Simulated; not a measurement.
# Simulated STM of Pt(100)-c(2x2)-Na, hollow site, part 2 of 3

What would an STM show on Pt(100)-c(2x2)-Na, hollow site at several biases?

Plane-wave DFT, PBE-D3(BJ), built-in PAW (the session's first sound run).

So far, work function, upper face (eV): step 2 (relaxing the slab) 1.98.

### Step 3. Images and spectra

This step: plane-wave DFT, PBE-D3(BJ), built-in PAW; Tersoff-Hamann images.

In the Tersoff-Hamann model the current follows the density of the states between the Fermi level and the bias, at the tip's place. That density is a faint tail, so the mesh is dense, empty bands are added and converged tightly, and narrow windows give the spectrum.

Input file input.yaml:

```yaml
crystal:
  lattice:
    - [3.92, 0.0, 0.0]
    - [0.0, 3.92, 0.0]
    - [0.0, 0.0, 25.2556296008]
  atoms:
    - { symbol: Pt, position: [0.0, 0.5, 0.3365586261] }
    - { symbol: Pt, position: [0.5, 0.0, 0.3365586261] }
    - { symbol: Pt, position: [0.0, 0.0, 0.4141650858] }
    - { symbol: Pt, position: [0.5, 0.5, 0.4141650858] }
    - { symbol: Pt, position: [0.0, 0.5, 0.4922097659] }
    - { symbol: Pt, position: [0.5, 0.0, 0.4917667394] }
    - { symbol: Pt, position: [0.0, 0.0, 0.5698969621] }
    - { symbol: Pt, position: [0.5, 0.5, 0.5698969621] }
    - { symbol: Na, position: [0.5, 0.0, 0.6546178253] }
kpoints:
  mp_grid: { grid: [16, 16, 1] }
hamiltonian:
  xc: pbe
  dispersion: d3bj
scf:
  occupations: { method: fermi_dirac, width: 0.05 }
  convergence: { dr2_threshold: 1.0e-09 }
  n_extra_bands: 20
efield:
  axis: 3
  dipole_correction: true
  ramp_position: 0.97
  ramp_width: 0.06
output:
  band_densities:
    - { e_range: [-0.1, 0] }
    - { e_range: [-0.5, 0] }
    - { e_range: [-1.0, 0] }
    - { e_range: [0, 0.1] }
    - { e_range: [0, 0.5] }
    - { e_range: [0, 1.0] }
    - { e_range: [-2.0, -1.8] }
    - { e_range: [-1.8, -1.6] }
    - { e_range: [-1.6, -1.4] }
    - { e_range: [-1.4, -1.2] }
    - { e_range: [-1.2, -1.0] }
    - { e_range: [-1.0, -0.8] }
    - { e_range: [-0.8, -0.6] }
    - { e_range: [-0.6, -0.4] }
    - { e_range: [-0.4, -0.2] }
    - { e_range: [-0.2, 0.0] }
    - { e_range: [0.0, 0.2] }
    - { e_range: [0.2, 0.4] }
    - { e_range: [0.4, 0.6] }
    - { e_range: [0.6, 0.8] }
    - { e_range: [0.8, 1.0] }
    - { e_range: [1.0, 1.2] }
    - { e_range: [1.2, 1.4] }
    - { e_range: [1.4, 1.6] }
    - { e_range: [1.6, 1.8] }
    - { e_range: [1.8, 2.0] }
  band_residual_tolerance: 0.0001
  dos: { projected: true, e_range: [-5, 4] }
  write_potential: true
  write_density: true
  volumetric_format: npy
```

Command:

```console
> dft run input.yaml --threads 4 --pin off --max-ram 6144MiB --backend cpu --events-out ev --progress --plain --runs-dir out
```

Numbers of over 12 decimals in the logs are rounded to 6 here.

What it wrote:

```text
[...]
Crystal: 9 atoms, lattice volume = 388.088 Å³
Basis set: ecut = 420 eV, 7645 PW (Γ)
Bands: 97, of which v1, the nominal top of the filled ones, is band 77 counted from 1 (76 counted from 0)
Symmetry: 8 space group operations
[...]
k-points: 45 of 256
[...]
SCF iter   1: F=—  HF=-101673.225788 eV  |F-HF|=—  |Δ(HF+E_count)|=         —  Δρ=9.79e-3  dr2=3.84e0  ethr=1.77e-3  p=0.307 e·Å  D=1.43e-1 V/Å  ΔV_dip=-3.62 eV  dr2_dipole=6.25e-1  V_vac-E_F(+/−)=1.57/5.19 eV  ⟨swp⟩=7.6  Hψ=17905  notcnv=0  defer=290
[...]
SCF iter  14: F=-101673.156011 eV  HF=-101673.156011 eV  |F-HF|=1.46e-11  |Δ(HF+E_count)|=  3.35e-10  Δρ=1.44e-7  dr2=1.92e-10  ethr=1.00e-12  p=0.316 e·Å  D=1.47e-1 V/Å  ΔV_dip=-3.72 eV  dr2_dipole=8.01e-13  V_vac-E_F(+/−)=1.93/5.65 eV  ⟨swp⟩=17.0  Hψ=16020  notcnv=0
SCF 1 converged in 14 iterations: F = -101673.156011 eV  dr2 = 1.92e-10
[...]
SCF converged after 14 iterations
Free energy (F): -101673.156011 eV
[...]
Internal energy: -101673.030035 eV  (E = F + TS)
E sigma→0 (E₀):  -101673.093023 eV
Entropy (-TS):   -0.125976 eV (-13.997 meV/atom)
Fermi energy:    5.073206 eV
Dipole field:    D = 0.147239 V/Å  (p = 0.315785 e·Å, saw-weighted, corrected)
Work function:   Φ+ = 1.9275 eV   Φ− = 5.6461 eV
[...]
--- Band table (eV; the first three rows and the last of 45) ---
  k-point 0: bands = [... 73 lower, 5.1988, 5.3025, 5.3025, 5.5729, 5.5767, 5.5908, 6.1046, 6.1656, ... 16 higher]
  k-point 1: bands = [... 73 lower, 5.1489, 5.2029, 5.2986, 5.4236, 5.5082, 5.6904, 5.9666, 6.0564, ... 16 higher]
  k-point 2: bands = [... 73 lower, 5.0047, 5.0117, 5.2312, 5.2870, 5.3027, 5.6703, 5.8217, 5.9840, ... 16 higher]
  k-point 44: bands = [... 73 lower, 4.9617, 5.0129, 5.0129, 5.9653, 5.9653, 5.9663, 6.0585, 6.8907, ... 16 higher]
--- Band densities, each state counted as filled ---
  window                                       electrons  max residual (eV)  cut levels
  e_range: [-0.1, 0]                            1.539062             5.7e-6           0
  e_range: [-0.5, 0]                            6.289062             5.7e-6           0
  e_range: [-1, 0]                             13.578125             5.7e-6           0
  e_range: [0, 0.1]                             1.671875             1.2e-5           0
  e_range: [0, 0.5]                             5.015625             3.1e-5           0
  e_range: [0, 1]                               6.906250             5.0e-5           0
  e_range: [-2, -1.8]                           2.195312             1.9e-6           0
  e_range: [-1.8, -1.6]                         2.343750             1.7e-6           0
  e_range: [-1.6, -1.4]                         3.531250             1.9e-6           0
  e_range: [-1.4, -1.2]                         2.242188             2.9e-6           0
  e_range: [-1.2, -1]                           2.601562             2.6e-6           0
  e_range: [-1, -0.8]                           2.812500             2.7e-6           0
  e_range: [-0.8, -0.6]                         3.117188             3.0e-6           0
  e_range: [-0.6, -0.4]                         2.484375             3.0e-6           0
  e_range: [-0.4, -0.2]                         2.359375             3.0e-6           0
  e_range: [-0.2, 0]                            2.804688             5.7e-6           0
  e_range: [0, 0.2]                             2.992188             2.4e-5           0
  e_range: [0.2, 0.4]                           1.421875             2.9e-5           0
  e_range: [0.4, 0.6]                           1.054688             5.0e-5           0
  e_range: [0.6, 0.8]                           0.656250             4.0e-5           0
  e_range: [0.8, 1]                             0.781250             4.1e-5           0
  e_range: [1, 1.2]                             0.765625             4.5e-5           0
  e_range: [1.2, 1.4]                           0.468750             3.5e-5           0
  e_range: [1.4, 1.6]                           0.914062             4.3e-5           0
  e_range: [1.6, 1.8]                           0.375000             3.4e-5           0
  e_range: [1.8, 2]                             0.781250             4.5e-5           0
```

Run time: 2.3 min. Hardware: 4 threads of Arm Neoverse N1, shared host; peak memory 2.1 GiB; 8.9 min of CPU time.

In the SCF lines HF is the Harris–Foulkes energy and dr2 the Hartree energy of the density residual, in eV; the loop may stop once dr2 is under the threshold and the program's other checks hold. Hψ counts applications of the Hamiltonian.

This step gave:

```
energy at zero smearing        : -101673.0930 eV
work function, upper face      : 1.927 eV
work function, lower face      : 5.646 eV
dipole along the normal        : 0.3158 e·Å
decay constant at -0.1 V       : 0.6958 Å⁻¹
decay constant at -0.5 V       : 0.6798 Å⁻¹
decay constant at -1 V         : 0.6979 Å⁻¹
decay constant at +0.1 V       : 0.6108 Å⁻¹
decay constant at +0.5 V       : 0.5564 Å⁻¹
step between the vacuum levels : -3.719 eV
```

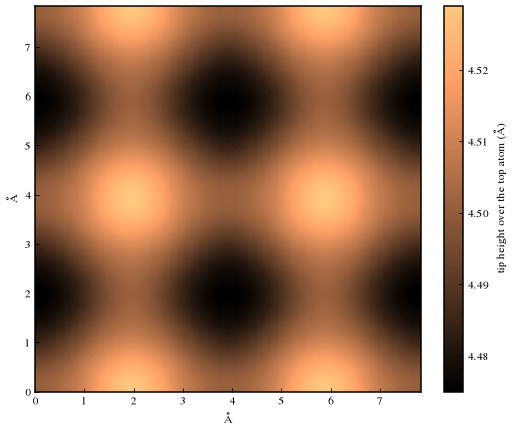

Tip height over the top atom over a1 and a2. Constant current at the density 3.040e-04 e/Å^3, sample bias +0.5 V. The cell is repeated, with its origin at the lower left corner.

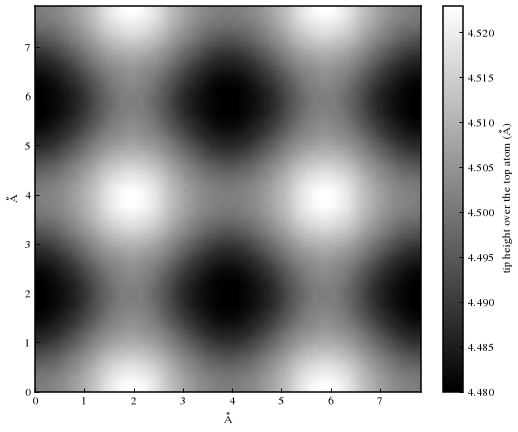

Tip height over the top atom over a1 and a2. Constant current at the density 7.689e-06 e/Å^3, sample bias -0.1 V. The cell is repeated, with its origin at the lower left corner.

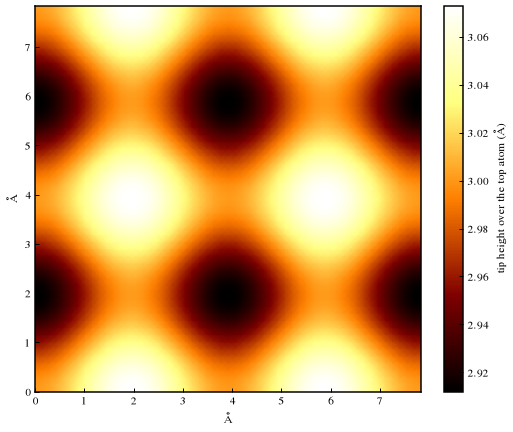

Tip height over the top atom over a1 and a2. Constant current at the density 3.335e-04 e/Å^3, sample bias -0.5 V. The cell is repeated, with its origin at the lower left corner.

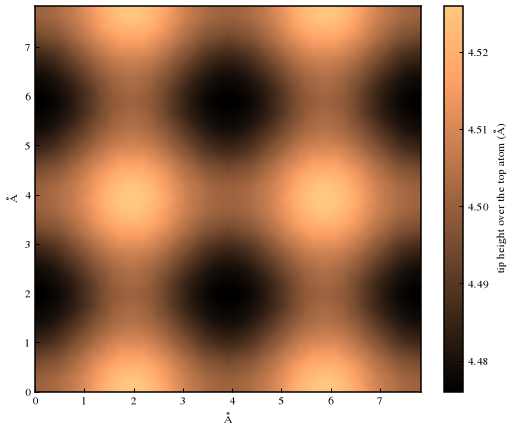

Tip height over the top atom over a1 and a2. Constant current at the density 4.492e-05 e/Å^3, sample bias -0.5 V. The cell is repeated, with its origin at the lower left corner.

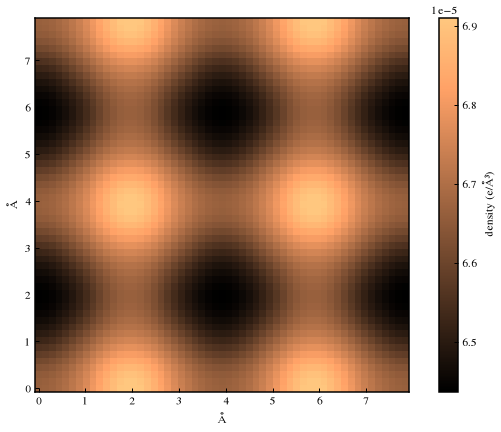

Density over a1 and a2. Constant height 4.5 Å over the top atom, sample bias -1 V. The cell is repeated, with its origin at the lower left corner.

Local density of states 4 A over the top atom against energy, zero at the Fermi level; values in e/(Å³ eV):

```tsv
energy (eV)	mean over the cell	over Na (atom 9)	over Pt (atom 7)
-1.90	1.8e-5	1.9e-5	1.8e-5
-1.70	7.2e-6	7.8e-6	7.2e-6
-1.50	3.9e-5	4.1e-5	3.9e-5
-1.30	2.8e-5	2.9e-5	2.8e-5
-1.10	2.5e-5	2.6e-5	2.5e-5
-0.90	9.1e-5	9.6e-5	9.1e-5
-0.70	5.9e-5	6.2e-5	5.9e-5
-0.50	1.5e-4	1.5e-4	1.5e-4
-0.30	2.1e-4	2.2e-4	2.1e-4
-0.10	1.7e-4	1.8e-4	1.7e-4
-0.05	1.6e-4	1.6e-4	1.6e-4
0.05	1.8e-4	2.0e-4	1.8e-4
0.10	9.8e-4	0.00103	9.8e-4
0.30	0.00106	0.00111	0.00106
0.50	0.00138	0.00146	0.00138
0.70	0.00324	0.00340	0.00324
0.90	0.00397	0.00417	0.00397
1.10	0.00201	0.00215	0.00201
1.30	0.00309	0.00326	0.00309
1.50	0.00410	0.00444	0.00410
1.70	0.00271	0.00287	0.00271
1.90	0.00719	0.00795	0.00718
```

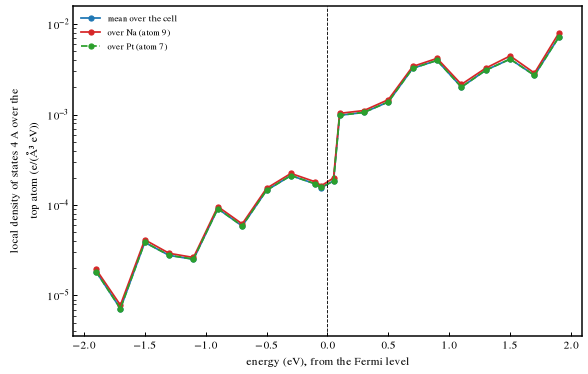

Local density of states 4 A over the top atom, plotted against energy.

States from -0.1 to 0 eV. Planar mean of the window's density against height over the top atom:

```tsv
height over the top atom (Å)	planar mean of the window's density (e/Å³)
1.50	3.1e-4
1.75	2.5e-4
2.00	2.0e-4
2.25	1.5e-4
2.50	1.1e-4
2.75	8.3e-5
3.00	6.0e-5
3.25	4.3e-5
3.50	3.1e-5
3.75	2.2e-5
4.00	1.6e-5
4.25	1.1e-5
4.50	7.7e-6
4.75	5.4e-6
5.00	3.7e-6
5.25	2.6e-6
5.50	1.8e-6
5.75	1.2e-6
6.00	8.3e-7
6.25	5.6e-7
6.50	3.8e-7
6.75	2.6e-7
7.00	1.7e-7
```

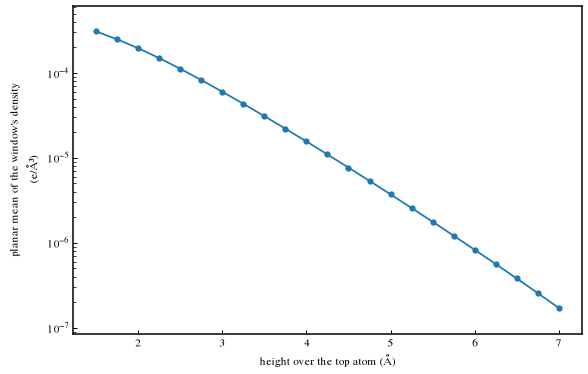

Planar mean of the window's density against height over the top atom.

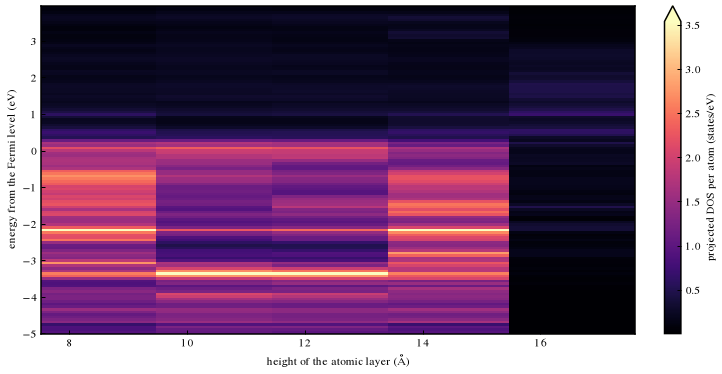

Projected DOS per atom over height of the atomic layer and energy from the Fermi level. Layers: Pt2 Pt2 Pt2 Pt2 Na from below.

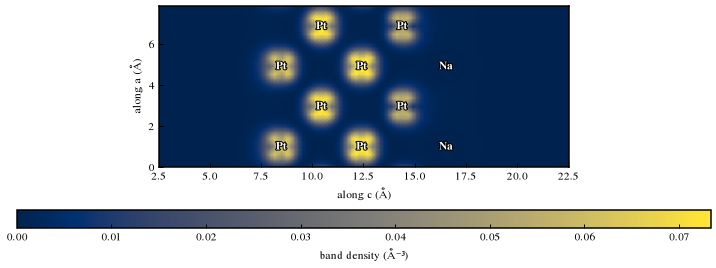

Band density in the ca plane at fractional y = 0.000, with atoms of Pt and Na within 0.2 Å of it. The map starts off the cell's origin, so that atoms lie inside it. The far vacuum is left out of the map.

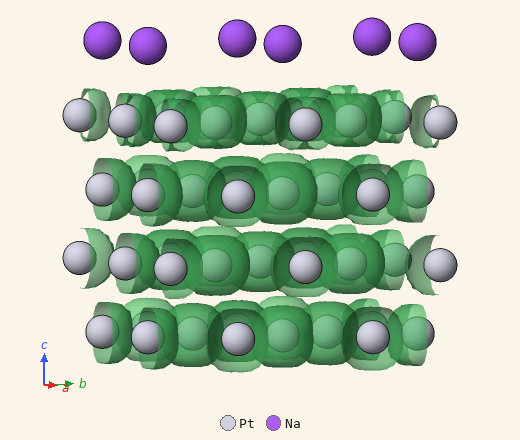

Surface of band density = 0.019 Å⁻³, which holds about 70 % of the integral of its size. 2×2×1 cells are drawn.

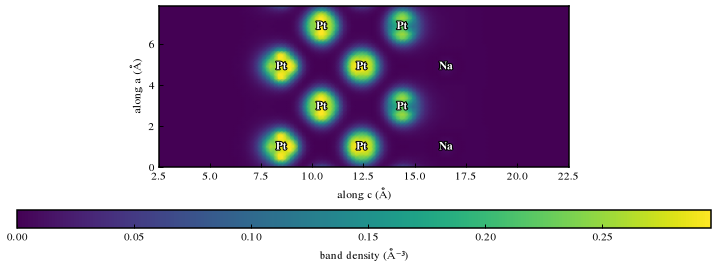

Band density in the ca plane at fractional y = 0.000, with atoms of Pt and Na within 0.2 Å of it. The map starts off the cell's origin, so that atoms lie inside it. The far vacuum is left out of the map.

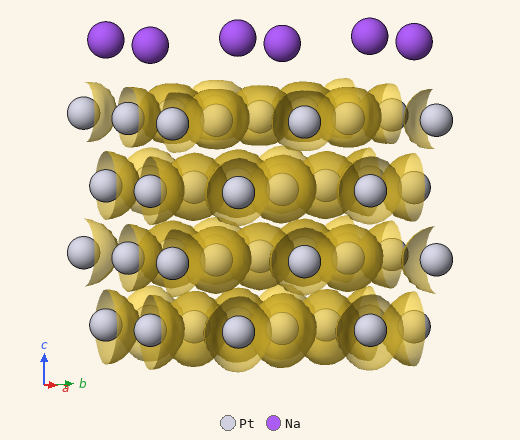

Surface of band density = 0.069 Å⁻³, which holds about 70 % of the integral of its size. 2×2×1 cells are drawn.

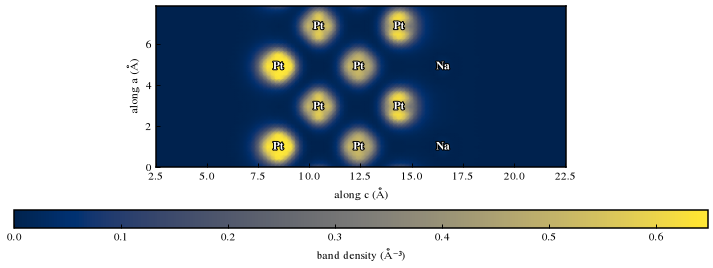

Band density in the ca plane at fractional y = 0.000, with atoms of Pt and Na within 0.2 Å of it. The map starts off the cell's origin, so that atoms lie inside it. The far vacuum is left out of the map.

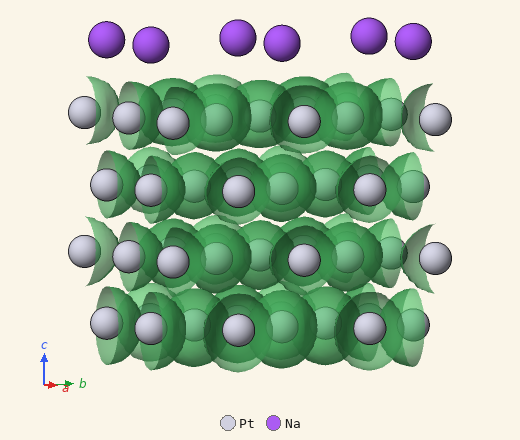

Surface of band density = 0.13 Å⁻³, which holds about 70 % of the integral of its size. 2×2×1 cells are drawn.

By hand: a state at energy E under a flat barrier decays with κ = 0.512 √(barrier in eV) Å⁻¹. For the window at +0.1 V the mean barrier is 1.93 − (+0.05) = 1.88 eV, so κ = 0.70 Å⁻¹ for states at the zone centre; the fit gives 0.61 Å⁻¹. It is smaller, as where the barrier has not reached its full height so near the surface.

Over the biases and setpoints the corrugation runs from 0.044 to 0.26 Å.

(Continued in part 3 of 3.)

[Logs are printed without paths, hosts, clocks, repeated set-up lines and the standing remarks that a program may print on its own settings, such as how far it seeks lower states.]

[Hosts, paths, dates, database ids (printed as entryN), source tags and the programs' standing remarks are cut or masked in the printed files.]
